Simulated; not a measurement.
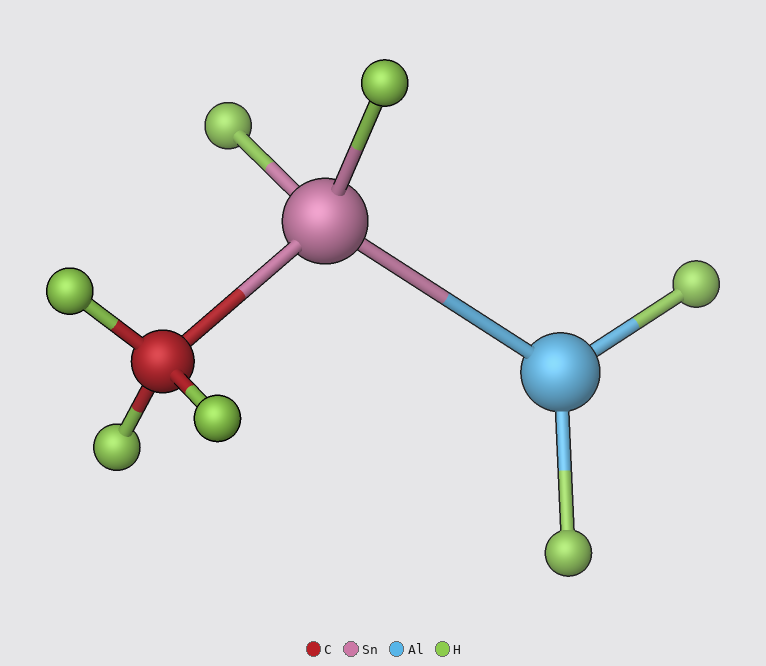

Starting geometry of the run.

Input:

```yaml
crystal:
  periodic: [false, false, false]
  atoms:
    - {symbol: C, position_ang: [-1.549969, 0.673395, -0.643768]}
    - {symbol: Sn, position_ang: [0.346905, -0.341352, -0.689297]}
    - {symbol: Al, position_ang: [1.590533, -0.458451, 1.660938]}
    - {symbol: H, position_ang: [-1.995775, 0.664391, -1.638376]}
    - {symbol: H, position_ang: [-2.223433, 0.174562, 0.053222]}
    - {symbol: H, position_ang: [-1.413406, 1.706504, -0.324098]}
    - {symbol: H, position_ang: [0.066210, -1.920517, -1.306862]}
    - {symbol: H, position_ang: [1.320615, 0.442907, -1.867834]}
    - {symbol: H, position_ang: [0.894632, 0.092351, 2.981048]}
    - {symbol: H, position_ang: [3.046689, -1.085089, 1.777926]}
basis:
  gaussian: {orbitals: def2-SVP}
hamiltonian: {xc: {name: r2SCAN}}
md: {timestep: 2 fs, n_steps: 20, ensemble: nve, temperature: 1500, initial_velocities: maxwell_boltzmann, seed: 750}
```

It was started with:

```sh
dft run in.yaml --threads 2 --pin off --events-out ev --progress --plain --max-ram 4352MiB
```

Result (its end):

```
mean field -13575.51718847 eV, -498.8910548603 hartree, gradient 2.0e-5 eV, S^2 0.000000; 1 other end points of the search recorded, 0 dependent functions left out
the calculation of the forces begins
reference -13575.51720231 eV, -498.8910553687 hartree; 24, 24 occupied and 69, 69 virtual orbitals, 1048 factors
md step    20: t =    40.00 fs  T =   821.6 K  F+E_penalty+E_count = -13575.51718847 eV  E_kin = 0.849586 eV  conserved = -13574.66760271 eV  (27 SCF iters)
Total energy: -13575.51720231 eV, -498.8910553687 hartree
Atom 0 at    -1.649984     0.734119    -1.193982 Å, force     1.453726     0.602239     0.977841 eV/Å
Atom 1 at     0.285560    -0.311796    -0.663757 Å, force    -0.340694    -0.533298     1.671803 eV/Å
Atom 2 at     1.885563    -0.565000     1.825638 Å, force    -0.458888     0.157437    -0.969936 eV/Å
Atom 3 at    -1.857864     0.670290    -2.265714 Å, force     0.031663     0.058178    -0.075097 eV/Å
Atom 4 at    -2.388583     0.226069    -0.589608 Å, force    -0.569026    -0.310609     0.148112 eV/Å
Atom 5 at    -1.550424     1.784285    -0.804310 Å, force    -0.157769    -0.675115    -0.602544 eV/Å
Atom 6 at    -0.074034    -2.021987    -0.279935 Å, force    -0.112692     0.427024    -0.557728 eV/Å
Atom 7 at     1.353465    -0.295226    -1.960814 Å, force     0.328193     0.004422    -0.550652 eV/Å
Atom 8 at     1.490946    -1.933899     2.628956 Å, force     0.166652     0.530022    -0.138356 eV/Å
Atom 9 at     3.241027     0.293345     2.086221 Å, force    -0.341165    -0.260300     0.096556 eV/Å
Dipole moment:    -0.104108     0.221775     0.106235 e Å
```

Self-consistency was reached.

Run time: the run behind this (10 atoms in its input) took 67 s on 2 threads of Arm Neoverse V1. The host was shared, so the time is rough. The program was a development build.
